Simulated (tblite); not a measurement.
**C6H8BrFSi: geometry relaxation (part 1 of 2)**

The run: geometry relaxation of C6H8BrFSi. Method and program: GFN2-xTB geometry optimisation, gas phase (tblite 0.8.0).

It belongs to a series of runs on one base structure; here: H on C replaced by vinyl.

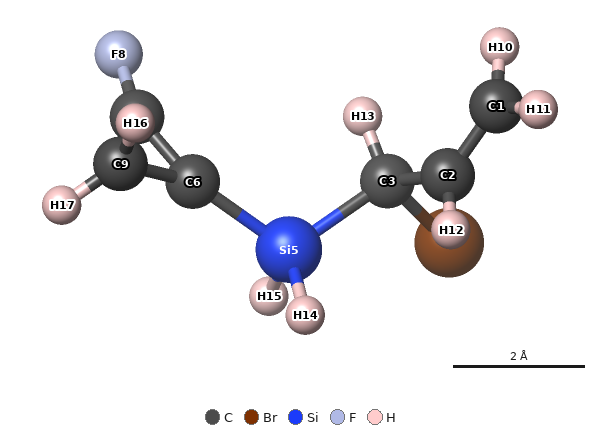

*The input geometry (ball-and-stick view, seen at a tilt; atoms are numbered from 1 in the order of the input).*

Input file:
```
{"job": {"kind": "relax", "xc": "GFN2-xTB", "basis": "xTB"}, "charge": 0, "multiplicity": 1}
C     -2.905300     0.599300     0.881800
C     -2.071200     0.548800    -0.143400
C     -1.212700    -0.631000    -0.452700
Br    -2.132700    -1.674600    -1.808900
Si     0.411600    -0.137900    -1.235200
C      1.785000    -0.155000    -0.010700
C      2.510400    -0.766300     0.933700
F      2.636000    -1.936900     1.630000
C      2.907300     0.620500     0.597000
H     -3.081400    -0.207600     1.590700
H     -3.485000     1.526400     1.012500
H     -1.994200     1.414800    -0.767400
H     -0.956000    -1.213000     0.450000
H      0.325400     1.128500    -1.951900
H      0.720600    -1.178000    -2.220200
H      2.668800     1.352200     1.414000
H      3.866300     0.721900     0.070700
```

The first line tells a small driver script what to run in tblite; the rest is the geometry in Å.

Hardware: 1 CPU thread, shared host.

Run as:
```bash
OMP_NUM_THREADS=1 python <driver script> task.json out
```

The program's output:
```
step      E/eV     max force
  0    -743.22834    2.119
  1    -743.45612    1.232
  2    -743.54811    1.585
  3    -743.60999    0.927
  4    -743.63874    0.359
  5    -743.66113    0.436
  6    -743.67166    0.277
  7    -743.67791    0.199
  8    -743.68269    0.197
  9    -743.68736    0.169
 10    -743.69061    0.156
 11    -743.69372    0.137
 12    -743.69620    0.151
 13    -743.69858    0.156
 14    -743.70046    0.113
 15    -743.70167    0.079
 16    -743.70243    0.080
 17    -743.70318    0.099
 18    -743.70425    0.110
 19    -743.70562    0.144
 20    -743.70697    0.119
 21    -743.70807    0.079
 22    -743.70917    0.095
 23    -743.71062    0.136
 24    -743.71250    0.195
 25    -743.71462    0.189
 26    -743.71683    0.116
 27    -743.71924    0.152
 28    -743.72198    0.153
 29    -743.72514    0.199
 30    -743.72852    0.178
 31    -743.73168    0.144
 32    -743.73450    0.174
 33    -743.73697    0.123
 34    -743.73915    0.128
 35    -743.74159    0.155
 36    -743.74456    0.194
 37    -743.74729    0.234
 38    -743.74835    0.196
 39    -743.75045    0.080
 40    -743.75122    0.071
 41    -743.75245    0.092
 42    -743.75377    0.114
 43    -743.75561    0.113
 44    -743.75719    0.093
 45    -743.75870    0.088
 46    -743.76004    0.122
 47    -743.76157    0.123
 48    -743.76302    0.084
 49    -743.76413    0.082
 50    -743.76500    0.069
 51    -743.76605    0.093
 52    -743.76752    0.114
 53    -743.76920    0.129
 54    -743.77048    0.090
 55    -743.77121    0.064
 56    -743.77180    0.064
 57    -743.77275    0.094
 58    -743.77457    0.144
 59    -743.77682    0.149
 60    -743.77887    0.131
 61    -743.78041    0.088
 62    -743.78182    0.126
 63    -743.78366    0.151
 64    -743.78566    0.180
 65    -743.78810    0.144
 66    -743.79020    0.097
 67    -743.79232    0.136
 68    -743.79416    0.147
 69    -743.79655    0.106
 70    -743.79816    0.115
 71    -743.79948    0.133
 72    -743.80075    0.144
 73    -743.80229    0.115
 74    -743.80496    0.109
 75    -743.80643    0.119
 76    -743.80919    0.114
 77    -743.81143    0.124
 78    -743.81280    0.102
 79    -743.81402    0.109
 80    -743.81461    0.103
 81    -743.81546    0.059
 82    -743.81606    0.054
 83    -743.81689    0.064
 84    -743.81721    0.066
 85    -743.81763    0.063
 86    -743.81812    0.067
 87    -743.81865    0.059
 88    -743.81904    0.046
 89    -743.81931    0.043
 90    -743.81953    0.042
 91    -743.81972    0.036
 92    -743.81987    0.027
 93    -743.82000    0.028
 94    -743.82014    0.030
 95    -743.82029    0.045
 96    -743.82043    0.044
 97    -743.82054    0.031
 98    -743.82063    0.032
 99    -743.82074    0.035
100    -743.82087    0.044
101    -743.82101    0.031
102    -743.82111    0.022
103    -743.82117    0.021
104    -743.82123    0.027
105    -743.82133    0.036
106    -743.82148    0.037
107    -743.82168    0.041
108    -743.82191    0.054
109    -743.82217    0.058
110    -743.82248    0.056
111    -743.82282    0.045
112    -743.82309    0.050
113    -743.82325    0.027
114    -743.82336    0.030
115    -743.82350    0.040
116    -743.82372    0.052
117    -743.82403    0.043
118    -743.82430    0.043
119    -743.82447    0.031
120    -743.82457    0.035
121    -743.82468    0.033
122    -743.82485    0.029
123    -743.82522    0.033
124    -743.82570    0.047
125    -743.82610    0.037
126    -743.82642    0.062
127    -743.82670    0.048
128    -743.82699    0.037
129    -743.82739    0.039
130    -743.82783    0.040
131    -743.82828    0.055
132    -743.82884    0.067
133    -743.82957    0.062
134    -743.83029    0.096
135    -743.82493    0.299
136    -743.83081    0.063
137    -743.83109    0.064
138    -743.83170    0.073
139    -743.83192    0.038
140    -743.83214    0.029
141    -743.83232    0.033
142    -743.83245    0.028
143    -743.83260    0.029
144    -743.83271    0.026
145    -743.83286    0.022
146    -743.83298    0.027
147    -743.83305    0.016
148    -743.83310    0.016
149    -743.83315    0.016
150    -743.83320    0.020
151    -743.83327    0.019
152    -743.83333    0.014
153    -743.83339    0.015
154    -743.83343    0.017
155    -743.83349    0.018
156    -743.83359    0.027
157    -743.83376    0.044
158    -743.83401    0.057
159    -743.83430    0.057
160    -743.83464    0.056
161    -743.83506    0.066
162    -743.83556    0.064
163    -743.83597    0.131
164    -743.83654    0.118
165    -743.83710    0.089
166    -743.83830    0.103
167    -743.83887    0.096
168    -743.83973    0.093
169    -743.84072    0.063
170    -743.84116    0.068
171    -743.84175    0.070
172    -743.84232    0.083
173    -743.84271    0.048
174    -743.84333    0.045
175    -743.84404    0.065
176    -743.84433    0.068
177    -743.84471    0.071
178    -743.84493    0.050
179    -743.84511    0.031
180    -743.84523    0.027
181    -743.84539    0.030
182    -743.84553    0.041
183    -743.84567    0.040
184    -743.84592    0.045
185    -743.84622    0.062
186    -743.84649    0.037
187    -743.84675    0.048
188    -743.84703    0.040
189    -743.84726    0.054
190    -743.84746    0.048
191    -743.84763    0.037
192    -743.84780    0.023
193    -743.84792    0.025
194    -743.84800    0.022
195    -743.84811    0.021
196    -743.84822    0.021
197    -743.84832    0.019
198    -743.84763    0.121
199    -743.84841    0.019
200    -743.84845    0.014
201    -743.84853    0.021
202    -743.84856    0.011
203    -743.84859    0.014
204    -743.84862    0.015
205    -743.84864    0.013
206    -743.84866    0.016
207    -743.84869    0.012
208    -743.84871    0.014
209    -743.84874    0.012
210    -743.84876    0.007
```

Trajectory as extended XYZ (Å, eV, eV/Å), 13 of the 211 frames kept, from step=0 to step=210:
```
17
Properties=species:S:1:pos:R:3:forces:R:3 step=0 energy=-743.22834
C    -2.9053    0.5993    0.8818   -0.4850   0.6450   0.1390
C    -2.0712    0.5488   -0.1434   -0.0820  -0.5080   0.8670
C    -1.2127   -0.6310   -0.4527    0.0400   0.6100   0.7430
Br   -2.1327   -1.6746   -1.8089   -0.3450  -0.4760  -0.0470
Si    0.4116   -0.1379   -1.2352    0.9560  -0.0350  -1.1420
C     1.7850   -0.1550   -0.0107    0.4460  -1.3640   1.3410
C     2.5104   -0.7663    0.9337   -1.5820  -0.7710  -1.0960
F     2.6360   -1.9369    1.6300    0.1020   1.6890  -0.7640
C     2.9073    0.6205    0.5970    1.1640   0.3690   1.7320
H    -3.0814   -0.2076    1.5907    0.1480   0.2840  -0.3160
H    -3.4850    1.5264    1.0125    0.2410  -0.7090   0.1700
H    -1.9942    1.4148   -0.7674    0.0820   0.1040  -0.4440
H    -0.9560   -1.2130    0.4500   -0.8140  -0.1880  -0.4150
H     0.3254    1.1285   -1.9519   -0.0600   0.1770   0.0980
H     0.7206   -1.1780   -2.2202    0.1510  -0.0480  -0.0350
H     2.6688    1.3522    1.4140    0.5100  -0.2110  -1.0510
H     3.8663    0.7219    0.0707   -0.4680   0.4340   0.2200
17
Properties=species:S:1:pos:R:3:forces:R:3 step=18 energy=-743.70425
C    -2.8969    0.6228    0.8958    0.0450   0.0080   0.0130
C    -2.0671    0.5774   -0.1316    0.0190  -0.0350  -0.0700
C    -1.2233   -0.5973   -0.4701    0.1020   0.0390   0.0120
Br   -2.2491   -1.7132   -1.7766   -0.0010   0.0190  -0.0290
Si    0.4635   -0.1794   -1.3100   -0.0670   0.0210  -0.0070
C     1.7631   -0.1565    0.0161   -0.0290  -0.0370  -0.0100
C     2.4592   -0.7791    0.9220    0.0610   0.0440   0.0600
F     2.6870   -1.8584    1.6396   -0.0160   0.0100   0.0040
C     2.9430    0.5906    0.6751    0.0040  -0.0010   0.0100
H    -2.9964   -0.1990    1.5852    0.0080  -0.0220   0.0290
H    -3.5130    1.4842    1.0822    0.0000   0.0240   0.0440
H    -2.0091    1.4103   -0.8199   -0.0300  -0.0120  -0.0280
H    -1.1121   -1.2537    0.3946   -0.0300  -0.0170  -0.0390
H     0.3468    1.1446   -1.9222    0.0030   0.0080   0.0030
H     0.8042   -1.2050   -2.2959   -0.0160  -0.0200   0.0240
H     2.7334    1.3784    1.3907    0.0010  -0.0230  -0.0200
H     3.8599    0.7453    0.1152   -0.0530  -0.0070   0.0030
17
Properties=species:S:1:pos:R:3:forces:R:3 step=35 energy=-743.74159
C    -2.7208    0.6363    0.9781    0.0280   0.0020   0.0120
C    -2.1214    0.5463   -0.1961    0.1260  -0.0020   0.0020
C    -1.2926   -0.6146   -0.5924   -0.0210  -0.0720  -0.0690
Br   -2.2641   -1.5634   -2.0677    0.0320   0.0470   0.0610
Si    0.4574   -0.2126   -1.2907   -0.1050  -0.0130   0.0170
C     1.6829   -0.2045    0.1013    0.0500   0.0180  -0.0430
C     2.4227   -0.7552    1.0195    0.0310   0.0620   0.0430
F     2.6943   -1.7694    1.8126   -0.0560   0.0000  -0.0380
C     2.8672    0.6054    0.6689    0.0920  -0.0240   0.1220
H    -2.6239   -0.1464    1.7126   -0.0270  -0.0020   0.0360
H    -3.3213    1.4834    1.2577    0.0100   0.0350  -0.0180
H    -2.2183    1.3264   -0.9409   -0.0470  -0.0270   0.0320
H    -1.2476   -1.3479    0.2142   -0.0340  -0.0230  -0.0440
H     0.4271    1.1274   -1.8742   -0.0230  -0.0070  -0.0520
H     0.8120   -1.2676   -2.2389    0.0410   0.0150  -0.0230
H     2.6719    1.4274    1.3475   -0.0350   0.0160  -0.0180
H     3.7676    0.7410    0.0785   -0.0600  -0.0260  -0.0190
17
Properties=species:S:1:pos:R:3:forces:R:3 step=52 energy=-743.76752
C    -2.5566    0.6458    1.0452    0.0180  -0.0240  -0.0060
C    -2.1018    0.4841   -0.1854   -0.0220   0.0390   0.0360
C    -1.3264   -0.6830   -0.6609   -0.0660   0.0060  -0.0590
Br   -2.2763   -1.4152   -2.2513    0.0180  -0.0360   0.0120
Si    0.4334   -0.2444   -1.3014    0.0800   0.0160   0.0490
C     1.6393   -0.1698    0.1111    0.0320   0.0410   0.0070
C     2.3351   -0.7036    1.0730    0.0690   0.0420   0.0030
F     2.5714   -1.7097    1.8881   -0.0650   0.0160  -0.0180
C     2.8263    0.6336    0.6990   -0.0500  -0.0110  -0.0140
H    -2.3975   -0.0846    1.8216    0.0330  -0.0240  -0.0230
H    -3.1093    1.5255    1.3260    0.0130   0.0010   0.0100
H    -2.3039    1.2345   -0.9403    0.0430   0.0030   0.0270
H    -1.3291   -1.4959    0.0637    0.0060   0.0150   0.0220
H     0.3492    1.0670   -1.9398   -0.0010   0.0230  -0.0240
H     0.8776   -1.2906   -2.2200   -0.0190  -0.0450  -0.0320
H     2.6189    1.4855    1.3387    0.0090  -0.0390  -0.0430
H     3.7428    0.7329    0.1229   -0.0980  -0.0220   0.0530
17
Properties=species:S:1:pos:R:3:forces:R:3 step=70 energy=-743.79816
C    -2.1799    0.5884    1.1312   -0.0330  -0.0370  -0.0250
C    -2.0177    0.4486   -0.1744    0.0280   0.0770   0.0810
C    -1.3572   -0.7248   -0.7875   -0.0600   0.0710   0.0190
Br   -2.3284   -1.3053   -2.4083   -0.0490   0.0130  -0.0130
Si    0.4145   -0.2928   -1.4040   -0.0180  -0.0110  -0.0110
C     1.5037   -0.0868    0.0826    0.0380  -0.0730   0.0170
C     2.0640   -0.5831    1.1477    0.0040   0.0240   0.0270
F     2.1453   -1.5383    2.0481   -0.0230  -0.0110   0.0240
C     2.6586    0.7000    0.7417   -0.0040  -0.0140  -0.0020
H    -1.9087   -0.1988    1.8168    0.0390   0.0380   0.0100
H    -2.5886    1.4840    1.5688   -0.0260  -0.0610  -0.0630
H    -2.3143    1.2349   -0.8564    0.0300  -0.0020   0.0110
H    -1.3916   -1.5788   -0.1134    0.0990  -0.0440  -0.0190
H     0.3349    0.9612   -2.1488   -0.0020   0.0090  -0.0130
H     0.8925   -1.4075   -2.2207    0.0020  -0.0250  -0.0240
H     2.4313    1.6016    1.2974   -0.0060   0.0220  -0.0190
H     3.6347    0.7097    0.2692   -0.0180   0.0220  -0.0020
17
Properties=species:S:1:pos:R:3:forces:R:3 step=88 energy=-743.81904
C    -1.9667    0.5267    1.1938    0.0080   0.0020  -0.0110
C    -1.9076    0.4409   -0.1235   -0.0180   0.0010  -0.0170
C    -1.3249   -0.7150   -0.8422   -0.0020   0.0200  -0.0070
Br   -2.4343   -1.1753   -2.4143    0.0110   0.0030   0.0130
Si    0.4405   -0.3390   -1.5132   -0.0330  -0.0180   0.0060
C     1.4626   -0.1155    0.0193    0.0210  -0.0080  -0.0030
C     1.8688   -0.5103    1.1911   -0.0070   0.0130  -0.0180
F     1.8080   -1.3813    2.1749    0.0040  -0.0100   0.0240
C     2.5287    0.7293    0.7503   -0.0210  -0.0020  -0.0050
H    -1.6117   -0.2699    1.8260   -0.0230  -0.0140   0.0370
H    -2.3628    1.3975    1.6860    0.0150  -0.0110   0.0110
H    -2.2638    1.2540   -0.7424    0.0150  -0.0210  -0.0150
H    -1.3301   -1.6084   -0.2160    0.0070   0.0270  -0.0320
H     0.4016    0.8927   -2.2991   -0.0070  -0.0110   0.0160
H     0.8943   -1.4934   -2.2894   -0.0080   0.0040  -0.0060
H     2.2358    1.6768    1.1868    0.0230   0.0190  -0.0120
H     3.5544    0.7023    0.4020    0.0140   0.0070   0.0190
```

Cost: the GFN2-xTB geometry optimisation behind this (17 atoms in its input) took 3.5 s (wall time) on one thread of Arm Neoverse N1, with a peak memory of 0.18 GiB. The machine was shared with other jobs, which can slow a run.
